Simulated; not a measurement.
**MgS3: a trial structure relaxed**

Aim: relax a trial structure of MgS3 and see where it ends.

Computed with an electronic-structure code (DFT PBE, scalar-relativistic, plane waves, PAW, unless a step's input says otherwise).

## (1) Starting point

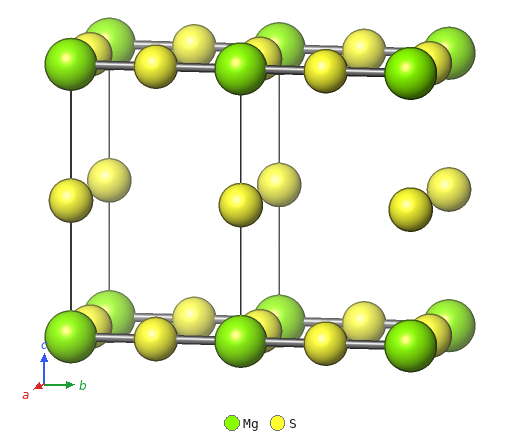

Start, viewed slightly off an axis; magnesium green, sulfur yellow. 1×2×1 cells are drawn. Atoms on the faces are drawn again on the opposite ones.

As a file:

```
Mg S
1.0
     3.84655    0.00000    0.00000
     0.00000    3.84655    0.00000
     0.00000    0.00000    6.06128
Mg S
1 3
Direct
  0.00000 0.00000 0.00000
  0.50000 0.00000 0.00000
  0.00000 0.50000 0.00000
  0.00000 0.00000 0.50000
```

Recipe of the guess: random cell by space group and Wyckoff sites (P4/mmm, No. 123). Lengths come from tabulated atomic sizes and are only a guess.

## (2) A first look at the guess

Contents of input.yaml:

```yaml
crystal:
  lattice:
    - [3.84655396, 0.0, 0.0]
    - [0.0, 3.84655396, 0.0]
    - [0.0, 0.0, 6.06127792]
  atoms:
    - { symbol: Mg, position: [0.0, 0.0, 0.0] }
    - { symbol: S, position: [0.5, 0.0, 0.0] }
    - { symbol: S, position: [0.0, 0.5, 0.0] }
    - { symbol: S, position: [0.0, 0.0, 0.5] }
basis:
  ecutwfc: 420
kpoints:
  mp_grid: { grid: [4, 4, 4] }
hamiltonian:
  xc: pbe
scf:
  occupations: { method: gaussian, width: 0.1 }
  lower_state_search: "off"
output:
  forces: true
  stress: true
  eigenvalues: true
```

Run with:

```console
$ dft run input.yaml --threads 1 --pin off --max-ram 2560MiB --backend cpu --events-out ev --progress --plain --runs-dir out
```

The log of the run, cut to the lines that bear on the results:

```text
Warning: RAYON_NUM_THREADS=1 ignored (pool sized by the plan → 1); use --threads N
[...]
Pseudopotentials: kind: paw
Pseudopotential: Mg, paw, valence charge 10, recommended cutoff 420 eV (normal), Mg.paw
Pseudopotential: S, paw, valence charge 6, recommended cutoff 420 eV (normal), S.paw
Functional definition: PBE
[...]
Crystal: 4 atoms, lattice volume = 89.683 Å³
Basis set: ecut = 420 eV, 1757 PW (Γ), exchange–correlation on 54×54×90 points (8 copies of the dense FFT grid, shifted against one another)
Bands: 18, of which v1, the nominal top of the filled ones, is band 14 counted from 1 (13 counted from 0)
Symmetry: 16 space group operations
Space group: P4/mmm (ITA 123), of the structure as read, at distance tolerance 4.5e-5 Å
k-points: 18 of 64
[...]
SCF iter   1: F=—  HF=-4621.818197 eV  |F-HF|=—  |Δ(HF+E_count)|=         —  Δρ=7.69e-3  dr2=8.89e-2  ethr=1.77e-3  ⟨swp⟩=6.9  Hψ=1919  notcnv=0
[...]
SCF iter   8: F=-4621.798983 eV  HF=-4621.798983 eV  |F-HF|=2.84e-8  |Δ(HF+E_count)|=   1.89e-8  Δρ=9.35e-6  dr2=5.98e-8  ethr=3.57e-10  ⟨swp⟩=3.7  Hψ=1541  notcnv=0
[...]
SCF converged after 8 iterations
Free energy (F): -4621.798983 eV
[...]
E sigma→0 (E₀):  -4621.785094 eV
Entropy (-TS):   -0.027778 eV (-6.944 meV/atom)
Fermi energy:    3.357829 eV
[...]
--- Forces (eV/Å), atoms counted from 1 ---
  atom   1  Mg     0.00000000     0.00000000     0.00000000
  atom   2  S      0.00000000     0.00000000     0.00000000
  atom   3  S     -0.00000000    -0.00000000     0.00000000
  atom   4  S      0.00000000     0.00000000     0.00000000
[...]
--- Stress (GPa, compression-positive) ---
       52.614959       0.000000       0.000000
        0.000000      52.614959       0.000000
        0.000000       0.000000      -1.587410
  P = ⅓ Tr σ = 34.5475 GPa (345.475 kbar)
--- Band table (eV; the first three rows and the last of 18) ---
  k-point 0: bands = ["-70.4746", "-37.3644", "-37.3644", "-37.0980", "-11.3591", "-7.4998", "-7.0349", "-1.2899", "-1.2899", "-0.9635", "3.5424", "3.6002", "3.6002", "3.6430", "4.8330", "4.8330", "8.3751", "9.1904"]
[...]
```

Run time: 1.9 s. Hardware: 1 thread of Intel Xeon Platinum 8488C (Sapphire Rapids), shared host; peak memory 0.38 GiB.

From the probe: pressure 34.5 GPa, largest force 0.00 eV/Å, gap on this mesh none (metal). A cheap, loose relaxation comes first.

## (3) Rough relaxation on the coarse mesh

Edit input.yaml of step 2 so:

```diff
@@ -23 +23,6 @@
   eigenvalues: true
+relax:
+  adjacent_minimum: "off"
+  f_tol: 0.04
+  max_steps: 70
+  cell: { stress_tol: 0.4 }
```

Run with:

```console
$ dft run input.yaml --threads 1 --pin off --max-ram 2560MiB --backend cpu --events-out ev --progress --plain --runs-dir out
```

The log of the run:

```text
Warning: RAYON_NUM_THREADS=1 ignored (pool sized by the plan → 1); use --threads N
Engine: dft, x86_64-unknown-linux-gnu
[... 4 set-up lines as earlier in the session ...]
  parameter kappa = 0.804
  parameter beta = 0.06672455060314922
  exchange = pbe_x(kappa = kappa, mu = beta*pi^2/3)
  correlation = pbe_c(beta = beta)
Crystal: 4 atoms, lattice volume = 89.683 Å³
Basis set: ecut = 420 eV, 1757 PW (Γ), exchange–correlation on 54×54×90 points (8 copies of the dense FFT grid, shifted against one another)
Bands: 18, of which v1, the nominal top of the filled ones, is band 14 counted from 1 (13 counted from 0)
[... 2 set-up lines as earlier in the session ...]
k-points: 18 of 64
Non-local potential: Mg, projectors of the file, l = 0: 3, l = 1: 2, l = 2: 1
Non-local potential: S, projectors of the file, l = 0: 2, l = 1: 2, l = 2: 2
PAW form: soft (Blöchl's): semilocal exchange-correlation on the pseudo side does not see the compensation charge
PAW one-centre angular grid: Mg, 110 points (default); XC on 64 Gauss nodes
PAW one-centre angular grid: S, 110 points (default); XC on 64 Gauss nodes
Initial density: superposition of atomic densities (neutral atoms: chi_scale 0, normalization atom), corrected by the library's trained network
Initial wavefunctions: pseudopotential atomic-orbital guess
Functional: x = pbe(κ = 0.804, μ = 0.2195149727645171), c = pbe(β = 0.06672455060314922)
SCF iter   1: F=—  HF=-4621.818197 eV  |F-HF|=—  |Δ(HF+E_count)|=         —  Δρ=7.69e-3  dr2=8.89e-2  ethr=1.77e-3  ⟨swp⟩=6.9  Hψ=1919  notcnv=0
preconditioner: auto → LDOS  [metal: Δε(μ)=0.090 eV  Ē_g=8.975 eV  σ=0.100 eV  W_gap=0.47  n_scr=16 (ndim 8)  ℏωp=17.5 eV  f_vac=0.088  D(μ)=6.61/eV (n_scr^D=66)  β→1.0]
SCF iter   2: F=—  HF=-4621.799354 eV  |F-HF|=—  |Δ(HF+E_count)|=   1.88e-2  Δρ=3.17e-3  dr2=8.19e-3  ethr=3.18e-4  ⟨swp⟩=2.1  Hψ=696  notcnv=0
SCF iter   3: F=—  HF=-4621.799268 eV  |F-HF|=—  |Δ(HF+E_count)|=   8.55e-5  Δρ=1.32e-3  dr2=3.66e-3  ethr=2.92e-5  ⟨swp⟩=2.7  Hψ=574  notcnv=0
SCF iter   4: F=—  HF=-4621.799180 eV  |F-HF|=—  |Δ(HF+E_count)|=   8.83e-5  Δρ=8.23e-4  dr2=2.16e-3  ethr=1.31e-5  ⟨swp⟩=1.0  Hψ=324  notcnv=0
SCF iter   5: F=—  HF=-4621.798949 eV  |F-HF|=—  |Δ(HF+E_count)|=   2.31e-4  Δρ=4.37e-4  dr2=6.14e-4  ethr=7.71e-6  ⟨swp⟩=1.0  Hψ=324  notcnv=0
SCF iter   6: F=—  HF=-4621.798860 eV  |F-HF|=—  |Δ(HF+E_count)|=   8.84e-5  Δρ=1.11e-4  dr2=3.51e-5  ethr=2.19e-6  ⟨swp⟩=1.3  Hψ=329  notcnv=0
SCF iter   7: F=—  HF=-4621.798983 eV  |F-HF|=—  |Δ(HF+E_count)|=   1.22e-4  Δρ=3.69e-5  dr2=1.10e-6  ethr=1.25e-7  ⟨swp⟩=2.6  Hψ=579  notcnv=0
SCF iter   8: F=-4621.798983 eV  HF=-4621.798983 eV  |F-HF|=2.84e-8  |Δ(HF+E_count)|=   1.86e-8  Δρ=9.34e-6  dr2=5.98e-8  ethr=3.57e-10  ⟨swp⟩=3.7  Hψ=1541  notcnv=0
SCF 1 converged in 8 iterations: F = -4621.798983 eV  dr2 = 5.98e-8
relax step   1: F+E_penalty+E_count = -4621.79898267 eV  Δ(F+E_penalty+E_count) = +0.000e0 eV  max|allowed force component| = 1.805e-29 eV/Å  Δτ_max = 0.0000 Å  P = +34.548 GPa  Ω = 89.683 Å³  (8 SCF iters, dr2 threshold 1.00e-7 eV, accepted)
Crystal: 4 atoms, lattice volume = 98.344 Å³
Basis set: ecut = 420 eV, 1933 PW (Γ), exchange–correlation on 54×54×90 points (8 copies of the dense FFT grid, shifted against one another)
Initial density: handed on by an earlier stage of this run
Initial wavefunctions: those handed on with the density
SCF iter   1: F=—  HF=-4624.224542 eV  |F-HF|=—  |Δ(HF+E_count)|=         —  Δρ=1.76e-2  dr2=9.82e-1  ethr=3.10e-3  ⟨swp⟩=6.3  Hψ=1676  notcnv=0
preconditioner: auto → LDOS  [metal: Δε(μ)=0.012 eV  Ē_g=8.545 eV  σ=0.100 eV  W_gap=0.07  n_scr=20 (ndim 8)  ℏωp=16.7 eV  f_vac=0.108  D(μ)=11.60/eV (n_scr^D=152)  β→1.0]
SCF iter   2: F=—  HF=-4624.158149 eV  |F-HF|=—  |Δ(HF+E_count)|=   6.64e-2  Δρ=9.05e-3  dr2=9.82e-2  ethr=3.10e-3  ⟨swp⟩=1.9  Hψ=492  notcnv=0
SCF iter   3: F=—  HF=-4624.151559 eV  |F-HF|=—  |Δ(HF+E_count)|=   6.59e-3  Δρ=5.84e-3  dr2=7.39e-2  ethr=3.51e-4  ⟨swp⟩=2.5  Hψ=514  notcnv=0
SCF iter   4: F=—  HF=-4624.146383 eV  |F-HF|=—  |Δ(HF+E_count)|=   5.18e-3  Δρ=1.43e-3  dr2=5.76e-3  ethr=2.64e-4  ⟨swp⟩=1.0  Hψ=324  notcnv=0
SCF iter   5: F=—  HF=-4624.146042 eV  |F-HF|=—  |Δ(HF+E_count)|=   3.41e-4  Δρ=3.83e-4  dr2=1.73e-4  ethr=2.06e-5  ⟨swp⟩=1.0  Hψ=324  notcnv=0
SCF iter   6: F=—  HF=-4624.145966 eV  |F-HF|=—  |Δ(HF+E_count)|=   7.56e-5  Δρ=1.48e-4  dr2=5.72e-5  ethr=6.19e-7  ⟨swp⟩=2.0  Hψ=476  notcnv=0
SCF iter   7: F=—  HF=-4624.145969 eV  |F-HF|=—  |Δ(HF+E_count)|=   2.47e-6  Δρ=5.60e-5  dr2=6.16e-6  ethr=2.04e-7  ⟨swp⟩=1.0  Hψ=324  notcnv=0
SCF iter   8: F=-4624.145969 eV  HF=-4624.145969 eV  |F-HF|=2.23e-7  |Δ(HF+E_count)|=   6.90e-7  Δρ=1.34e-5  dr2=3.83e-7  ethr=1.43e-9  ⟨swp⟩=3.3  Hψ=1371  notcnv=0
the search or the solves at the SCF's close seem to have found levels that the self-consistency loop had missed (the run counts 1). By its estimate they hold under 1e-12 electrons; where the run keeps them, the occupations were computed again with them
SCF 2 converged in 8 iterations: F = -4624.145969 eV  dr2 = 3.83e-7
relax step   2: F+E_penalty+E_count = -4624.14596914 eV  Δ(F+E_penalty+E_count) = -2.347e0 eV  max|allowed force component| = 6.212e-30 eV/Å  Δτ_max = 0.0000 Å  P = +20.920 GPa  Ω = 98.344 Å³  energy of the carried Pulay correction = -5.212e-4 eV  (8 SCF iters, dr2 threshold 4.00e-7 eV, accepted)
Crystal: 4 atoms, lattice volume = 106.475 Å³
Basis set: ecut = 420 eV, 2071 PW (Γ), exchange–correlation on 54×54×90 points (8 copies of the dense FFT grid, shifted against one another)
SCF iter   1: F=—  HF=-4625.807998 eV  |F-HF|=—  |Δ(HF+E_count)|=         —  Δρ=2.02e-2  dr2=1.44e0  ethr=3.10e-3  ⟨swp⟩=6.5  Hψ=1737  notcnv=0
preconditioner: auto → LDOS  [metal: Δε(μ)=0.023 eV  Ē_g=8.309 eV  σ=0.100 eV  W_gap=0.13  n_scr=20 (ndim 8)  ℏωp=16.1 eV  f_vac=0.120  D(μ)=10.41/eV (n_scr^D=122)  β→1.0]
SCF iter   2: F=—  HF=-4625.732079 eV  |F-HF|=—  |Δ(HF+E_count)|=   7.59e-2  Δρ=9.27e-3  dr2=1.85e-1  ethr=3.10e-3  ⟨swp⟩=1.6  Hψ=479  notcnv=0
SCF iter   3: F=—  HF=-4625.722904 eV  |F-HF|=—  |Δ(HF+E_count)|=   9.18e-3  Δρ=6.38e-3  dr2=3.59e-2  ethr=6.59e-4  ⟨swp⟩=2.0  Hψ=532  notcnv=0
SCF iter   4: F=—  HF=-4625.717260 eV  |F-HF|=—  |Δ(HF+E_count)|=   5.64e-3  Δρ=9.20e-4  dr2=8.38e-4  ethr=1.28e-4  ⟨swp⟩=1.8  Hψ=394  notcnv=0
SCF iter   5: F=—  HF=-4625.717272 eV  |F-HF|=—  |Δ(HF+E_count)|=   1.19e-5  Δρ=1.22e-4  dr2=2.29e-5  ethr=2.99e-6  ⟨swp⟩=2.3  Hψ=482  notcnv=0
SCF iter   6: F=—  HF=-4625.716851 eV  |F-HF|=—  |Δ(HF+E_count)|=   4.22e-4  Δρ=5.06e-5  dr2=4.33e-6  ethr=8.16e-8  ⟨swp⟩=2.6  Hψ=577  notcnv=0
SCF iter   7: F=—  HF=-4625.716851 eV  |F-HF|=—  |Δ(HF+E_count)|=   6.37e-7  Δρ=2.57e-5  dr2=2.06e-6  ethr=1.55e-8  ⟨swp⟩=2.4  Hψ=492  notcnv=0
SCF iter   8: F=-4625.716851 eV  HF=-4625.716851 eV  |F-HF|=1.14e-7  |Δ(HF+E_count)|=   6.91e-8  Δρ=7.40e-6  dr2=1.42e-7  ethr=1.43e-9  ⟨swp⟩=3.0  Hψ=1160  notcnv=0
SCF 3 converged in 8 iterations: F = -4625.716851 eV  dr2 = 1.42e-7
relax step   3: F+E_penalty+E_count = -4625.71685098 eV  Δ(F+E_penalty+E_count) = -1.571e0 eV  max|allowed force component| = 1.446e-28 eV/Å  Δτ_max = 0.0000 Å  P = +11.603 GPa  Ω = 106.475 Å³  energy of the carried Pulay correction = -9.742e-4 eV  (8 SCF iters, dr2 threshold 4.00e-7 eV, accepted)
[... from here on, the SCF cycles and remarks between the steps are left out ...]
relax step   4: F+E_penalty+E_count = -4626.80899972 eV  Δ(F+E_penalty+E_count) = -1.092e0 eV  max|allowed force component| = 7.149e-30 eV/Å  Δτ_max = 0.0000 Å  P = +5.302 GPa  Ω = 112.276 Å³  energy of the carried Pulay correction = -1.288e-3 eV  (7 SCF iters, dr2 threshold 4.00e-7 eV, accepted)
relax step   5: F+E_penalty+E_count = -4627.49599437 eV  Δ(F+E_penalty+E_count) = -6.870e-1 eV  max|allowed force component| = 9.269e-30 eV/Å  Δτ_max = 0.0000 Å  P = +1.843 GPa  Ω = 114.112 Å³  energy of the carried Pulay correction = -1.402e-3 eV  (7 SCF iters, dr2 threshold 4.00e-7 eV, accepted)
relax step   6: F+E_penalty+E_count = -4627.87749595 eV  Δ(F+E_penalty+E_count) = -3.815e-1 eV  max|allowed force component| = 1.972e-30 eV/Å  Δτ_max = 0.0000 Å  P = +0.463 GPa  Ω = 112.855 Å³  energy of the carried Pulay correction = -1.363e-3 eV  (5 SCF iters, dr2 threshold 4.00e-7 eV, accepted)
relax step   7: F+E_penalty+E_count = -4628.05528651 eV  Δ(F+E_penalty+E_count) = -1.778e-1 eV  max|allowed force component| = 6.040e-31 eV/Å  Δτ_max = 0.0000 Å  P = -0.117 GPa  Ω = 111.515 Å³  energy of the carried Pulay correction = -1.319e-3 eV  (6 SCF iters, dr2 threshold 4.00e-7 eV, accepted)
relax step   8: F+E_penalty+E_count = -4628.06003925 eV  Δ(F+E_penalty+E_count) = -4.753e-3 eV  max|allowed force component| = 1.772e-30 eV/Å  Δτ_max = 0.0000 Å  P = -0.044 GPa  Ω = 111.072 Å³  energy of the carried Pulay correction = -1.300e-3 eV  (5 SCF iters, dr2 threshold 4.00e-7 eV, accepted)
relax step   9: F+E_penalty+E_count = -4628.11622118 eV  Δ(F+E_penalty+E_count) = -5.618e-2 eV  max|allowed force component| = 5.785e-31 eV/Å  Δτ_max = 0.0000 Å  P = +0.558 GPa  Ω = 111.072 Å³  stress off target by 8.61e-1 GPa  SCF on the basis re-selected at this cell (its energy is not comparable with the rows above)  (5 SCF iters)
relax step  10: F+E_penalty+E_count = -4628.12112248 eV  Δ(F+E_penalty+E_count) = -4.901e-3 eV  max|allowed force component| = 5.978e-31 eV/Å  Δτ_max = 0.0000 Å  P = -0.072 GPa  Ω = 113.093 Å³  energy of the carried Pulay correction = -3.721e-5 eV  (5 SCF iters, dr2 threshold 4.00e-7 eV, accepted)
iter 1 solved again at ethr=9.08e-7 eV; its pass at ethr=3.10e-3 eV (dr2=2.54e-4 eV) is discarded
SCF iter   1: F=—  HF=-4628.120780 eV  |F-HF|=—  |Δ(HF+E_count)|=         —  Δρ=2.62e-5  dr2=3.68e-8  ethr=9.08e-7  ⟨swp⟩=3.2  Hψ=2621  notcnv=0
eigensolver tolerance schedule: the retry pair's looser diagonalisation over-reported the residual by 6916.36 of it (diagonalisation noise at an unbounded share of the residual, at the tolerance the schedule requests for it); recorded, not acted on — ethr = c·dr2/N_el stays at c = 1.0e-1
preconditioner: auto → LDOS  [insulator: Δε(μ)=0.260 eV  Ē_g=8.226 eV  σ=0.100 eV  W_gap=0.89  n_scr=18 (ndim 8)  ℏωp=15.6 eV  f_vac=0.138  D(μ)=1.19/eV (n_scr^D=6)  ε∞_Penn≈4.6  β→1.0]
SCF iter   2: F=—  HF=-4628.121151 eV  |F-HF|=—  |Δ(HF+E_count)|=   3.71e-4  Δρ=5.29e-6  dr2=2.09e-8  ethr=1.31e-10  ⟨swp⟩=3.1  Hψ=801  notcnv=0
SCF iter   3: F=-4628.121151 eV  HF=-4628.121151 eV  |F-HF|=1.22e-7  |Δ(HF+E_count)|=   9.98e-8  Δρ=2.06e-6  dr2=1.01e-9  ethr=9.14e-12  ⟨swp⟩=5.4  Hψ=1797  notcnv=0
SCF 11 converged in 3 iterations: F = -4628.121151 eV  dr2 = 1.01e-9
relax step  11: F+E_penalty+E_count = -4628.12115099 eV  Δ(F+E_penalty+E_count) = -2.851e-5 eV  max|allowed force component| = 5.916e-31 eV/Å  Δτ_max = 0.0000 Å  P = -0.073 GPa  Ω = 113.093 Å³  stress off target by 1.10e-1 GPa  SCF on the basis re-selected at this cell (its energy is not comparable with the rows above)  (3 SCF iters)
basis re-selected at this cell: Δ(F+E_penalty+E_count) = -2.851e-5 eV, ΔP = -0.001 GPa vs the last step (what re-selecting the basis moved, of the pressure what is left beyond the Pulay correction that the steps carried, after the strain that the cell walked since its last selection, with what the two solves' SCF thresholds leave and, on support functions, any second-order correction that the steps lacked; it is no measure of the basis error at this ecutwfc). This SCF's stress stands 1.10e-1 GPa from its target on what of the cell is left free (relax.cell.stress_tol is 4.00e-1 GPa) and its largest allowed force component is 5.92e-31 eV/Å (relax.f_tol is 4.00e-2 eV/Å): within both
SCF converged after 3 iterations
Free energy (F): -4628.121151 eV
Harris-Foulkes:  -4628.121151 eV  (|F-HF|=1.22e-7)
Internal energy: -4628.115215 eV  (E = F + TS)
E sigma→0 (E₀):  -4628.118183 eV
Entropy (-TS):   -0.005936 eV (-1.484 meV/atom)
Fermi energy:    1.398084 eV
--- Per-component energies (eV) ---
  E_band       = -443.958668
  E_kinetic    = 388.325751
  E_local      = -2666.610143  (includes V_loc(G=0)·N_el)
  E_nonlocal   = 181.620163
  E_hartree    = 993.160356
  E_xc         = -314.932671
  E_vxc        = -292.316678  (∫ρ·V_xc dr)
  E_paw        = -2092.288351  (= ΣΔE_a)
  E_vpaw       = -41.298196  (= ΣTr[D̂ρ^β])
  E_aug_tail   = 0.000001  (compensation charges beyond the density's cutoff)
  E_ewald      = -1117.390321
  E_smearing   = -0.005936  (= −TS)
  E_closure    = 0.000000  (closes the sum)
  Σ components = -4628.121151   (vs F -4628.121151, Δ=0.00e0)
--- Forces (eV/Å), atoms counted from 1 ---
  atom   1  Mg     0.00000000     0.00000000     0.00000000
  atom   2  S      0.00000000     0.00000000     0.00000000
  atom   3  S      0.00000000     0.00000000     0.00000000
  atom   4  S      0.00000000     0.00000000     0.00000000
  max |Σ_I F_I| component: 7.89e-31 eV/Å
--- Stress (GPa, compression-positive) ---
       -0.054636       0.000000       0.000000
        0.000000      -0.054636       0.000000
        0.000000       0.000000      -0.109610
  P = ⅓ Tr σ = -0.0730 GPa (-0.730 kbar)
--- Band table (eV; the first three rows and the last of 18) ---
  k-point 0: bands = ["-72.4143", "-39.1743", "-39.1743", "-39.1742", "-11.0392", "-9.3621", "-9.3619", "-1.7752", "-1.7751", "-1.7751", "1.1304", "1.1306", "1.1306", "1.6930", "1.6930", "1.6937", "5.6661", "7.5184"]
  k-point 1: bands = ["-72.4143", "-39.1744", "-39.1743", "-39.1743", "-10.8615", "-9.6016", "-9.3515", "-1.6019", "-1.6019", "-1.4843", "0.8501", "0.8501", "0.9313", "0.9619", "1.5366", "1.5366", "6.5106", "8.3550"]
  k-point 2: bands = ["-72.4143", "-39.1746", "-39.1743", "-39.1743", "-10.5733", "-9.9503", "-9.3411", "-1.3716", "-1.3716", "-0.9367", "0.0123", "0.4397", "0.4397", "0.8054", "1.4904", "1.4904", "8.0224", "8.9125"]
  k-point 17: bands = ["-72.4143", "-39.1746", "-39.1746", "-39.1746", "-9.8743", "-9.8743", "-9.8721", "-3.7364", "-1.0508", "-1.0476", "-1.0476", "1.0115", "1.0123", "2.2651", "2.2651", "2.2669", "7.2789", "8.4769"]
--- Relaxed structure (9 steps of the walk, 9 accepted, 2 SCFs on fresh bases) ---
  F+E_penalty+E_count = -4628.12115099 eV   max|allowed force component| = 5.916e-31 eV/Å   (the final SCF, on the basis selected at the relaxed cell)
  cell:  # Å, volume = 113.0926 Å³
    - [4.834934469948657, -4.7996292797651986e-33, 0.0]
    - [-5.4616471114569494e-33, 4.834934469948657, 0.0]
    - [0.0, 0.0, 4.837854778689306]
  atoms:
    - { symbol: Mg, position: [-3.1302274089176406e-35, -1.5111758798299065e-35, 0.0] }
    - { symbol: S, position: [0.5, -9.965509694894467e-36, 0.0] }
    - { symbol: S, position: [-2.1697368547598676e-37, 0.5, 0.0] }
    - { symbol: S, position: [-1.1124638130120948e-34, 4.141141425192126e-35, 0.5] }
```

Run time: 20 s. Hardware: 1 thread of Intel Xeon Platinum 8488C (Sapphire Rapids), shared host; peak memory 0.42 GiB.

Step by step:

```csv
step,energy from step 1 (eV/cell),largest force component (eV/Å),pressure (GPa),volume (Å³)
1,0.0000,0.0000,34.55,89.68
2,-2.3470,0.0000,20.92,98.34
3,-3.9179,0.0000,11.60,106.47
4,-5.0100,0.0000,5.30,112.28
5,-5.6970,0.0000,1.84,114.11
6,-6.0785,0.0000,0.46,112.85
7,-6.2563,0.0000,-0.12,111.51
8,-6.2611,0.0000,-0.04,111.07
9,-6.3172,0.0000,0.56,111.07
10,-6.3221,0.0000,-0.07,113.09
11,-6.3222,0.0000,-0.07,113.09
```

Step 1 is the start. Steps 9, 11 each repeat the geometry before them on a plane-wave basis chosen anew, so the energy can jump there without any move.

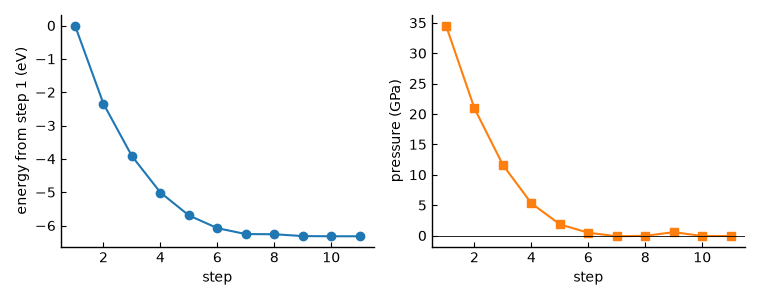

Energy and pressure along the relaxation.

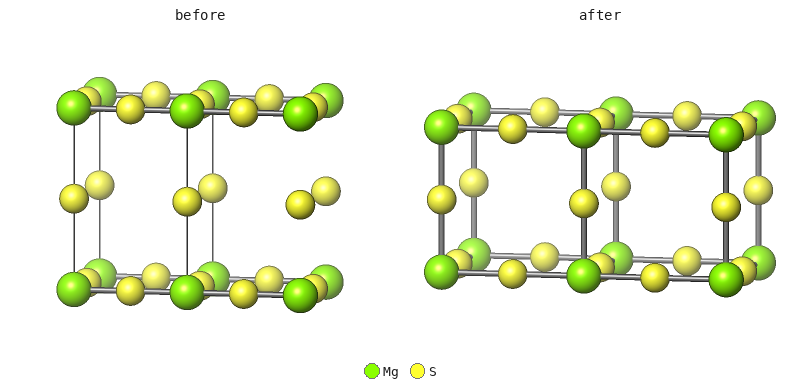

The structure before (left) and after (right) the relaxation, drawn at the same scale.

|  | before | after | change |
| --- | --- | --- | --- |
| a (Å) | 3.847 | 4.835 | +25.7 % |
| b (Å) | 3.847 | 4.835 | +25.7 % |
| c (Å) | 6.061 | 4.838 | -20.2 % |
| volume (Å³/atom) | 22.42 | 28.27 | +26.1 % |
| shortest distance (Å) | 1.923 | 2.417 | +25.7 % |
| space group (0.01 Å) | P4/mmm | Pm-3m | changed |

Forces and stress were held to the start's 16 operations: a distortion of lower symmetry was not tested.

(Part 1 of 2 ends here.)
